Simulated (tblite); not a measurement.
## Geometry relaxation of C₇H₇NSi

The run: geometry relaxation of C₇H₇NSi. Method and program: GFN2-xTB geometry optimisation, gas phase (tblite 0.8.0).

It belongs to a series of runs on one base structure; here: H on C replaced by CN.

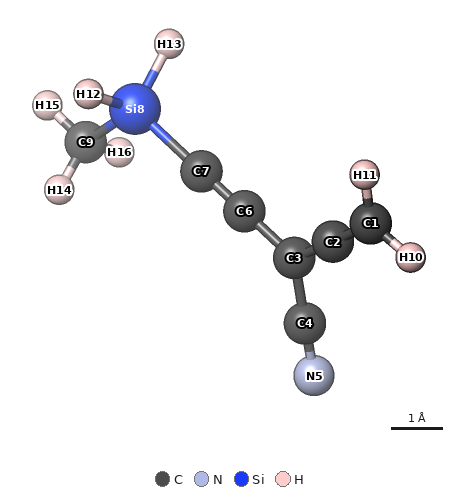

Figure 1. The structure as given in the input (ball-and-stick view, seen at a tilt; atoms are numbered from 1 in the order of the input).

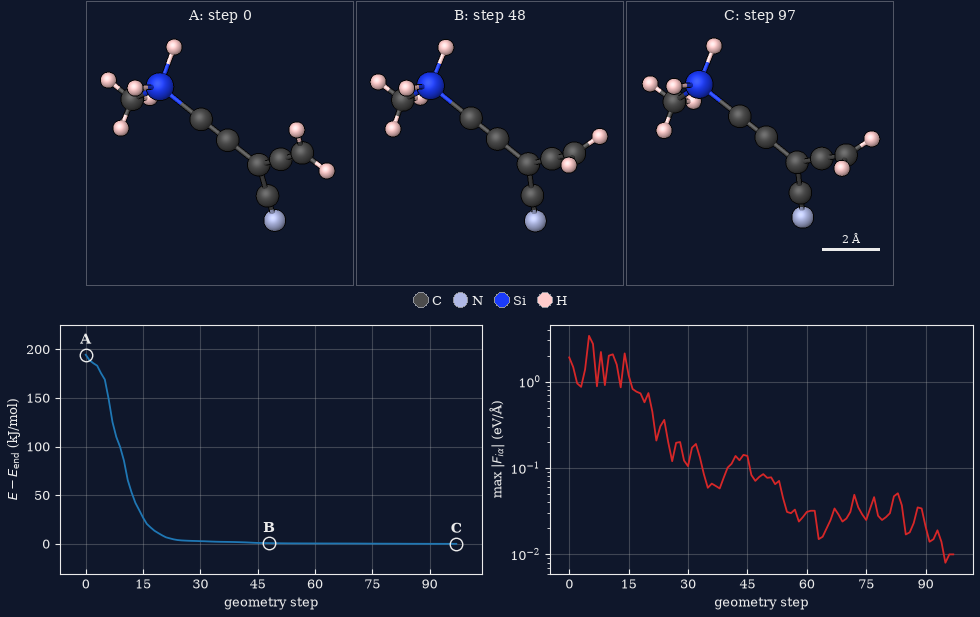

Figure 2. Frames of the relaxation (ball-and-stick view, seen at a tilt) above the curves, on which the letters mark them (steps are counted from 0).

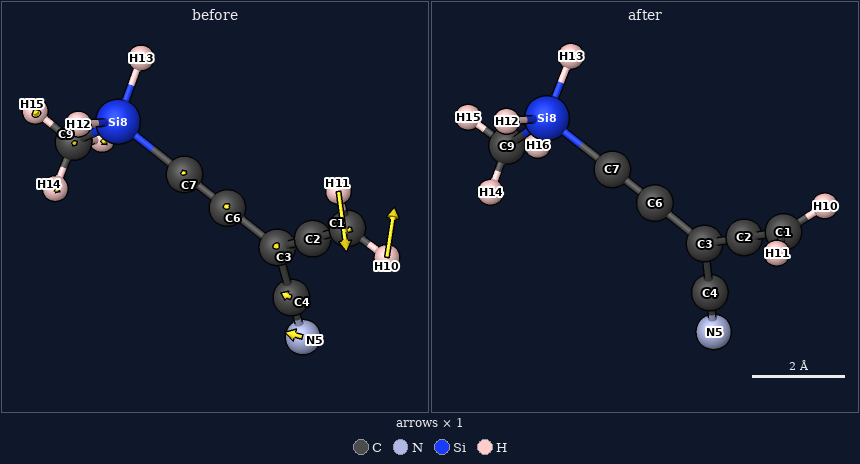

Figure 3. Before (left) and after (right) the relaxation, at one scale (ball-and-stick view, seen at a tilt). The yellow arrows give the displacements, at true length. The atom that moves furthest after the best rigid fit is H11 (1.40 Å). Largest moves by element: H 1.40 Å, N 0.44 Å, C 0.28 Å, Si 0.08 Å. Among the contacts that change: Si8–C9 1.855 → 1.896 Å, C7–Si8 1.878 → 1.851 Å, Si8–H13 1.491 → 1.468 Å, C1–H10 1.096 → 1.079 Å. Among the angles that change: C4–C3–C6 124.1° → 116.1°, C2–C3–C6 118.7° → 123.7°, C7–Si8–C9 111.8° → 107.7°. After 97 geometry steps the energy has fallen by 194.4 kJ/mol. Largest force component: 1.9 eV/Å at the start, 0.01 eV/Å at the end. (Atoms are counted from 1 in the order of the input.)

The input and output of the run follow.

## Input
```
{"job": {"kind": "relax", "xc": "GFN2-xTB", "basis": "xTB"}, "charge": 0, "multiplicity": 1}
C     -3.575600     1.618300     0.831700
C     -2.769800     0.921200     0.099700
C     -1.931600     0.208400    -0.608200
C     -2.428200    -0.379900    -1.813900
N     -2.823300    -0.880200    -2.774000
C     -0.604900     0.085200    -0.160100
C      0.535000    -0.019500     0.220100
Si     2.306800    -0.187400     0.821100
C      3.327400    -1.226700    -0.327700
H     -4.622800     1.749200     0.537500
H     -3.250100     2.090900     1.747500
H      2.904600     1.153700     0.941900
H      2.302400    -0.802500     2.179600
H      3.363000    -0.785300    -1.333300
H      4.347800    -1.302600     0.036000
H      2.911700    -2.233600    -0.409200
```

The first line tells a small driver script what to run in tblite; the rest is the geometry in Å.

Launch command:
```bash
OMP_NUM_THREADS=1 python <driver script> task.json out
```

## What the program printed
```
step      E/eV     max force
  0    -624.54563    2.313
  1    -624.60442    1.924
  2    -624.63603    1.097
  3    -624.66226    0.965
  4    -624.74215    1.732
  5    -624.80982    4.795
  6    -625.01718    3.080
  7    -625.26176    1.163
  8    -625.42118    2.613
  9    -625.52782    1.115
 10    -625.67335    2.100
 11    -625.88099    2.160
 12    -626.01261    2.149
 13    -626.12354    0.910
 14    -626.20108    2.217
 15    -626.28052    1.246
 16    -626.34821    0.949
 17    -626.38629    0.872
 18    -626.42094    0.770
 19    -626.44590    0.614
 20    -626.46973    0.788
 21    -626.49080    0.493
 22    -626.50189    0.231
 23    -626.51235    0.314
 24    -626.51971    0.379
 25    -626.52371    0.223
 26    -626.52606    0.123
 27    -626.52780    0.219
 28    -626.52914    0.216
 29    -626.53022    0.140
 30    -626.53164    0.113
 31    -626.53276    0.182
 32    -626.53452    0.200
 33    -626.53608    0.138
 34    -626.53755    0.085
 35    -626.53855    0.063
 36    -626.53920    0.072
 37    -626.53972    0.075
 38    -626.54037    0.066
 39    -626.54123    0.079
 40    -626.54231    0.102
 41    -626.54356    0.143
 42    -626.54505    0.174
 43    -626.54695    0.149
 44    -626.54905    0.155
 45    -626.55071    0.146
 46    -626.55169    0.103
 47    -626.55226    0.086
 48    -626.55279    0.082
 49    -626.55338    0.088
 50    -626.55392    0.101
 51    -626.55440    0.110
 52    -626.55483    0.084
 53    -626.55518    0.074
 54    -626.55541    0.057
 55    -626.55557    0.038
 56    -626.55572    0.034
 57    -626.55588    0.036
 58    -626.55601    0.028
 59    -626.55611    0.028
 60    -626.55621    0.037
 61    -626.55632    0.032
 62    -626.55643    0.033
 63    -626.55649    0.020
 64    -626.55653    0.016
 65    -626.55656    0.025
 66    -626.55663    0.030
 67    -626.55674    0.040
 68    -626.55686    0.034
 69    -626.55697    0.031
 70    -626.55708    0.028
 71    -626.55723    0.034
 72    -626.55744    0.050
 73    -626.55769    0.039
 74    -626.55793    0.036
 75    -626.55811    0.030
 76    -626.55827    0.042
 77    -626.55844    0.054
 78    -626.55859    0.035
 79    -626.55868    0.029
 80    -626.55875    0.029
 81    -626.55883    0.032
 82    -626.55899    0.049
 83    -626.55922    0.055
 84    -626.55945    0.038
 85    -626.55960    0.022
 86    -626.55967    0.022
 87    -626.55974    0.031
 88    -626.55985    0.035
 89    -626.55999    0.035
 90    -626.56009    0.022
 91    -626.56015    0.018
 92    -626.56018    0.016
 93    -626.56022    0.019
 94    -626.56024    0.014
 95    -626.56026    0.011
 96    -626.56027    0.010
 97    -626.56028    0.010
```

## Trajectory as extended XYZ (Å, eV, eV/Å), 7 of the 98 frames kept, from step=0 to step=97
```
16
Properties=species:S:1:pos:R:3:forces:R:3 step=0 energy=-624.54563
C    -3.5756    1.6183    0.8317   -0.5610   0.1600  -0.0150
C    -2.7698    0.9212    0.0997   -1.0620   0.9510   1.0530
C    -1.9316    0.2084   -0.6082    0.4140  -1.2370  -1.9100
C    -2.4282   -0.3799   -1.8139    0.5750   0.2810   0.4310
N    -2.8233   -0.8802   -2.7740    0.1480   0.2080   0.4330
C    -0.6049    0.0852   -0.1601   -0.3540  -0.2910  -0.2290
C     0.5350   -0.0195    0.2201    1.1930  -0.1290   0.3910
Si    2.3068   -0.1874    0.8211   -0.9410   0.5540   0.7680
C     3.3274   -1.2267   -0.3277    0.2000  -0.3750  -0.8130
H    -4.6228    1.7492    0.5375    0.5060  -0.1670   0.3500
H    -3.2501    2.0909    1.7475   -0.1020   0.1150  -0.2630
H     2.9046    1.1537    0.9419   -0.1000   0.0160  -0.0550
H     2.3024   -0.8025    2.1796   -0.1140   0.0990  -0.2950
H     3.3630   -0.7853   -1.3333    0.0110  -0.2500   0.2910
H     4.3478   -1.3026    0.0360    0.0120  -0.0760  -0.0470
H     2.9117   -2.2336   -0.4092    0.1750   0.1410  -0.0910
16
Properties=species:S:1:pos:R:3:forces:R:3 step=16 energy=-626.34821
C    -3.5950    1.6421    0.8454    0.0800  -0.0150   0.0080
C    -2.7544    0.9593    0.1522    0.1410  -0.2390  -0.0920
C    -1.9122    0.2296   -0.5465   -0.0790  -0.1310  -0.0820
C    -2.2705   -0.1855   -1.8545    0.2360  -0.0180   0.1810
N    -2.5774   -0.6361   -2.8602   -0.0600   0.0220  -0.2470
C    -0.6402   -0.1461   -0.0412   -0.8230   0.2330  -0.4100
C     0.5135   -0.2648    0.2667    0.5640  -0.0030   0.1420
Si    2.2587   -0.2145    0.8383    0.0280  -0.2040  -0.0130
C     3.3075   -1.2308   -0.3516    0.1180  -0.1300  -0.0780
H    -4.4595    1.1206    1.2468    0.2060   0.5200   0.2720
H    -3.3758    2.6938    1.0010   -0.6230  -0.1580   0.0160
H     2.7319    1.1510    0.8924    0.0770   0.4370  -0.0230
H     2.2008   -0.7742    2.1729    0.1100  -0.2040   0.3880
H     3.3402   -0.7914   -1.3479   -0.0350  -0.0690   0.0860
H     4.3324   -1.3106    0.0078   -0.0760  -0.0510  -0.0540
H     2.8924   -2.2335   -0.4330    0.1350   0.0090  -0.0940
16
Properties=species:S:1:pos:R:3:forces:R:3 step=32 energy=-626.53452
C    -3.6107    1.6261    0.8542    0.0100  -0.0230  -0.0040
C    -2.7923    0.9197    0.1552   -0.0250  -0.0200  -0.1000
C    -1.9372    0.2255   -0.5685    0.0200   0.0090  -0.0010
C    -2.2661   -0.2218   -1.8753    0.0100   0.0570   0.1130
N    -2.5105   -0.5586   -2.9420   -0.0120  -0.0520  -0.0230
C    -0.6203   -0.0345   -0.1030   -0.1130   0.0340  -0.0760
C     0.5072   -0.2191    0.2842    0.1900   0.0020   0.0610
Si    2.2625   -0.2564    0.8738    0.0020  -0.0320   0.0130
C     3.3127   -1.2644   -0.3434   -0.0200   0.0120   0.0120
H    -4.2982    1.1800    1.5534   -0.0460  -0.0150   0.0280
H    -3.6399    2.7006    0.7685   -0.0110   0.0320   0.0150
H     2.6939    1.1475    0.8930    0.0430   0.0090   0.0200
H     2.2969   -0.8311    2.2263   -0.0240  -0.0120  -0.0540
H     3.3174   -0.7932   -1.3242    0.0120  -0.0640   0.0250
H     4.3441   -1.3340   -0.0030   -0.0550   0.0040  -0.0250
H     2.9330   -2.2774   -0.4605    0.0200   0.0590  -0.0040
16
Properties=species:S:1:pos:R:3:forces:R:3 step=48 energy=-626.55279
C    -3.6530    1.6113    0.8454   -0.0210   0.0100   0.0210
C    -2.8081    0.9497    0.1335    0.0140   0.0130   0.0140
C    -1.9175    0.2869   -0.5770    0.0010   0.0300  -0.0020
C    -2.2518   -0.2378   -1.8523    0.0010  -0.0350  -0.0010
N    -2.5118   -0.6634   -2.8838    0.0160   0.0160   0.0400
C    -0.5853    0.0915   -0.1217   -0.0520   0.0160  -0.0480
C     0.5530   -0.0620    0.2506    0.0790  -0.0020   0.0210
Si    2.2897   -0.2334    0.8696    0.0430  -0.0590  -0.0020
C     3.3034   -1.2703   -0.3528   -0.0010  -0.0260  -0.0200
H    -4.2941    1.1306    1.5686   -0.0020  -0.0140  -0.0240
H    -3.7629    2.6815    0.7524    0.0080  -0.0200  -0.0150
H     2.8529    1.1154    0.9984   -0.0140   0.0210   0.0070
H     2.2314   -0.9206    2.1666   -0.0190   0.0320   0.0150
H     3.3030   -0.8410   -1.3515   -0.0230   0.0010   0.0220
H     4.3394   -1.3507   -0.0313   -0.0380   0.0120   0.0050
H     2.9043   -2.2789   -0.4262    0.0100   0.0060  -0.0330
16
Properties=species:S:1:pos:R:3:forces:R:3 step=65 energy=-626.55656
C    -3.6695    1.6053    0.8393   -0.0080   0.0000  -0.0080
C    -2.7979    0.9673    0.1379    0.0040   0.0070   0.0040
C    -1.8968    0.3198   -0.5728   -0.0050  -0.0090   0.0010
C    -2.2356   -0.2401   -1.8318   -0.0040  -0.0060  -0.0140
N    -2.4981   -0.6969   -2.8490    0.0120   0.0090   0.0200
C    -0.5596    0.1373   -0.1296   -0.0150   0.0030  -0.0030
C     0.5793   -0.0275    0.2369    0.0100  -0.0010   0.0190
Si    2.3025   -0.2422    0.8773    0.0080  -0.0060   0.0020
C     3.2937   -1.2809   -0.3613   -0.0050  -0.0020  -0.0030
H    -4.2974    1.1059    1.5611    0.0020  -0.0030  -0.0070
H    -3.8158    2.6694    0.7343    0.0000  -0.0010  -0.0010
H     2.8840    1.0980    1.0220    0.0060   0.0060   0.0010
H     2.2012   -0.9177    2.1781    0.0120   0.0020  -0.0120
H     3.2784   -0.8356   -1.3527    0.0000  -0.0030   0.0060
H     4.3329   -1.3663   -0.0541   -0.0150  -0.0020   0.0000
H     2.8912   -2.2868   -0.4469   -0.0020   0.0070  -0.0050
16
Properties=species:S:1:pos:R:3:forces:R:3 step=81 energy=-626.55883
C    -3.7029    1.6030    0.8092   -0.0120   0.0080  -0.0020
C    -2.7939    0.9895    0.1344   -0.0060  -0.0230   0.0080
C    -1.8744    0.3375   -0.5474    0.0130  -0.0050   0.0150
C    -2.1916   -0.2420   -1.8031   -0.0030   0.0050   0.0170
N    -2.4431   -0.7201   -2.8129    0.0080  -0.0060  -0.0300
C    -0.5436    0.1617   -0.0831    0.0090   0.0020   0.0040
C     0.5899   -0.0037    0.3003    0.0040  -0.0040  -0.0040
Si    2.3273   -0.2401    0.8938    0.0000  -0.0040  -0.0120
C     3.2607   -1.2843   -0.3843    0.0010  -0.0030  -0.0030
H    -4.3341    1.0796    1.5112   -0.0030   0.0140   0.0020
H    -3.8779    2.6623    0.7042    0.0030   0.0000   0.0000
H     2.9338    1.0901    1.0198    0.0040   0.0200   0.0090
H     2.2718   -0.9225    2.1928   -0.0080   0.0030  -0.0060
H     3.2563   -0.8130   -1.3635   -0.0070   0.0070   0.0040
H     4.2977   -1.4195   -0.0888   -0.0020  -0.0120  -0.0040
H     2.8163   -2.2698   -0.4939    0.0000  -0.0020   0.0030
16
Properties=species:S:1:pos:R:3:forces:R:3 step=97 energy=-626.56028
C    -3.7273    1.5977    0.7935    0.0010  -0.0050  -0.0040
C    -2.8013    0.9735    0.1520    0.0000   0.0020  -0.0030
C    -1.8647    0.3314   -0.5157   -0.0010   0.0010  -0.0010
C    -2.1560   -0.2454   -1.7796    0.0000  -0.0030  -0.0010
N    -2.3770   -0.7166   -2.7999    0.0030   0.0000  -0.0010
C    -0.5349    0.1671   -0.0451    0.0000  -0.0010   0.0090
C     0.6023    0.0079    0.3299   -0.0030   0.0030  -0.0030
Si    2.3475   -0.2321    0.8982   -0.0010   0.0100  -0.0010
C     3.2390   -1.2851   -0.4022   -0.0020   0.0000   0.0010
H    -4.3780    1.0907    1.4891   -0.0010   0.0010   0.0050
H    -3.8955    2.6559    0.6654    0.0030   0.0020   0.0020
H     2.9611    1.0961    1.0234    0.0020  -0.0050  -0.0040
H     2.3061   -0.9183    2.1953   -0.0030  -0.0020   0.0040
H     3.2420   -0.7974   -1.3732   -0.0020   0.0030  -0.0010
H     4.2727   -1.4651   -0.1200    0.0020   0.0010   0.0030
H     2.7564   -2.2511   -0.5225    0.0020  -0.0070  -0.0050
```

## Results in brief

```csv
quantity,value
outcome,converged
total energy,−626.5603 eV
hardware,"1 CPU thread, shared host"
wall time,0.64 s
peak memory,0.18 GiB
```

Hardware: one thread of Arm Neoverse V2. The machine was shared with other jobs.
